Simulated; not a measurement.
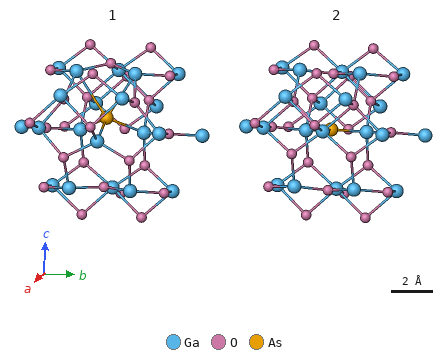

Two geometries of a defect cell of composition Ga$_{64}$O$_{95}$As (cell charge −1), drawn at one scale. One is the start of a relaxation, the other its converged end. A ball-and-stick model of the atoms within 5.0 Å of the atom that moves most (axes of the cell of the calculation (origin shifted)), seen slightly off an axis.

These are results of DFT, PBEsol, PAW, plane waves, not measurements. Settings: plane-wave cutoff 420 eV; k-point mesh 1 × 1 × 1; mesh shifted by (0.25, 0.25, 0.25); no spin polarisation; atoms relaxed in a fixed cell; force threshold 0.03 eV/Å; at most 80 steps.

Which of the two is the end point?

Structure 1 is the relaxed one. The As atom moves most: 0.68 Å along [1 0 2]. By element the largest moves are As 0.68 Å, Ga 0.58 Å, O 0.53 Å. The lattice vectors keep their values. Among the contacts that change: Ga–O 2.070 → 2.711 Å, As–Ga 3.426 → 2.789 Å, As–Ga 1.816 → 2.259 Å, As–Ga 1.886 → 2.259 Å. New bonds form, among them: As–Ga (3.43 → 2.79 Å). Bonds break, among them: Ga–O (2.07 → 2.71 Å). Among the angles between lasting bonds that change: O–Ga–As 168.6° → 126.2°, O–Ga–O 103.0° → 124.8°, Ga–As–Ga 113.3° → 91.5°. After 9 geometry steps the energy has fallen by 7.350 eV per cell of the calculation. Largest force component: 11 eV/Å at the start, 0.011 eV/Å at the end.

Limits of the set-up: the cell is charged, on a uniform background, and energies carry no finite-size correction.

The PBEsol relaxation behind this (160 atoms in its input) needed 16 s on one NVIDIA GB200 GPU, with 8 threads of Arm Neoverse V2. Launch command: `dft run in.yaml --threads 8 --pin off --max-ram 118750MiB --runs-dir r --events-out ev --progress --plain --backend cuda --devices 0, --max-vram 170GiB`. The host was shared, so the time is rough. The program was a development build.
